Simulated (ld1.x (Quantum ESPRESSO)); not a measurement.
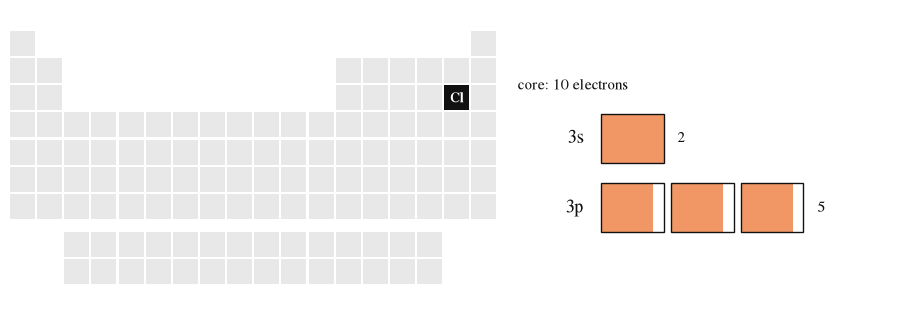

Left, the place of chlorine in the periodic table; right, the valence shells of the reference configuration: a box for each of the 2l + 1 orbitals, shaded by the share of the shell that is filled, with the electron count at the right.

# Run report: Cl, pseudopotential generation

System: chlorine (Cl, Z = 17), core [Ne], reference valence 3s2 3p5, valence charge 7.
Method: PAW potential, PW91, scalar-relativistic, made with ld1.x (Quantum ESPRESSO) 7.5.

**Input file**
```
 &input
   title='Cl', zed=17., rel=1, dft='PW91', iswitch=3,
   config='[Ne] 3s2 3p5',
   nld=2, rlderiv=1.50, eminld=-4.0, emaxld=5.0, deld=0.02
 /
 &inputp
   pseudotype=3, lpaw=.true., tm=.true., lloc=-2, rcloc=0.95,
   nlcc=.false.,
   which_augfun='BESSEL', rmatch_augfun=0.75,
   file_pseudopw='Cl.UPF', file_wfcaegen='ae.wfc', file_wfcncgen='nc.wfc', file_beta='beta', file_chi='chi', file_wfcusgen='us.wfc'
 /
4
3S  1  0   2.00   0.00  0.75  1.00  0.0
3S  1  0   0.00   1.70  0.75  1.00  0.0
3P  2  1   5.00   0.00  1.00  1.35  0.0
3P  2  1   0.00   1.15  1.00  1.35  0.0
 &test
   configts(1)='3s2 3p5'
 /
```

Command:
```bash
ld1.x < Cl.in > Cl.out
```

**Output**
```
     Program LD1 v.7.5
     --------------------------- All-electron run ----------------------------

     Cl
     scalar relativistic calculation

     atomic number is 17.00
     dft =PW91   lsd =0 sic =0 latt =0  beta=0.20 tr2=1.0E-14
     Exchange-correlation= PW91
                           (   1   4   2   2   0   0   0)
     mesh =1157 r(mesh) = 101.16842 a.u. xmin = -7.00 dx = 0.01250
     1 Ry =  13.60569312 eV, c = 137.03599908

     n l     nl                  e(Ry)          e(Ha)          e(eV)
     1 0     1S 1( 2.00)      -202.2927      -101.1464     -2752.3325
     2 0     2S 1( 2.00)       -18.5797        -9.2899      -252.7900
     2 1     2P 1( 6.00)       -14.1007        -7.0503      -191.8497
     3 0     3S 1( 2.00)        -1.5244        -0.7622       -20.7403
     3 1     3P 1( 5.00)        -0.6356        -0.3178        -8.6477

     final scf error:  2.1E-15 reached in  24 iterations

     Etot =    -923.222765 Ry,    -461.611382 Ha,  -12561.085620 eV

     Ekin =     927.341276 Ry,     463.670638 Ha,   12617.120825 eV
     Encl =   -2201.226943 Ry,   -1100.613472 Ha,  -29949.218286 eV
     Eh   =     407.175656 Ry,     203.587828 Ha,    5539.907026 eV
     Exc  =     -56.512754 Ry,     -28.256377 Ha,    -768.895185 eV

     normalization and overlap integrals

     s(1S/1S) =  1.000000  <r> =   0.0910  <r2> =    0.0111  r(max) =   0.0596
     s(2S/2S) =  1.000000  <r> =   0.4443  <r2> =    0.2346  r(max) =   0.3603
     s(2P/2P) =  1.000000  <r> =   0.4069  <r2> =    0.2063  r(max) =   0.3025
     s(3S/3S) =  1.000000  <r> =   1.5346  <r2> =    2.7424  r(max) =   1.2735
     s(3P/3P) =  1.000000  <r> =   1.8429  <r2> =    4.1037  r(max) =   1.4252

     ------------------------ End of All-electron run ------------------------

     --------------------- Generating PAW atomic setup --------------------

      Generating local potential from pseudized AE potential:
      Matching radius rcloc =   0.9500
      Enforcing V''(0)=0 (lloc=-2)

      Local pseudo, rcloc= 0.943 Estimated cut-off energy=    33.64 Ry

      Computing core charge for PAW:

       r > 0.79 : true rho core
       r < 0.79 : rho core = a sin(br)/r    a=   7.54  b=   3.40

      Integrated core pseudo-charge :   2.26
      Wfc-us  3S rcutus= 0.992  Estimated cut-off energy=   120.84 Ry
      Wfc-us  3S rcutus= 0.992  Estimated cut-off energy=    44.28 Ry
      Wfc-us  3P rcutus= 1.339  Estimated cut-off energy=    41.29 Ry
      Wfc-us  3P rcutus= 1.339  Estimated cut-off energy=    44.51 Ry

     Required augmentation: BESSEL   radius:    0.750000
     Suggested rho cutoff for augmentation:  96.01 Ry

 %%%%%%%%%%%%%%%%%%%%%%%%%%%%%%%%%%%%%%%%%%%%%%%%%%%%%%%%%%%%%%%%%%%%%%%%%%%%%%
     Error in routine new_paw_hamiltonian (1):
     negative rho
 %%%%%%%%%%%%%%%%%%%%%%%%%%%%%%%%%%%%%%%%%%%%%%%%%%%%%%%%%%%%%%%%%%%%%%%%%%%%%%

     stopping ...
```

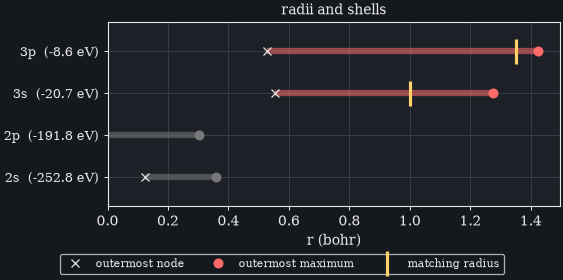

Outer shells of the all-electron reference atom: each bar runs from the outermost node (or the nucleus) to the outermost maximum of u(r); the tick is the radius chosen for the pseudo-wave. Shells without a tick have no pseudo-wave of their own. Levels, nodes and maxima are from ld1.x, scalar-relativistic.

- Radii against the shells: 3s: 1.00 bohr, between node and maximum; 3p: 1.35 bohr, between node and maximum.

**What the run reported**

| quantity | value |
| --- | --- |
| outcome | ended with an error |
| hardware | 1 CPU thread, shared host |

**What went wrong**

The generator stopped with the message “new_paw_hamiltonian: negative rho”. In words: the spherical valence density built from the smooth waves and the augmentation charge turned negative at some radius.

The run behind this lasted 0.13 s of wall time on one thread (processor not recorded).
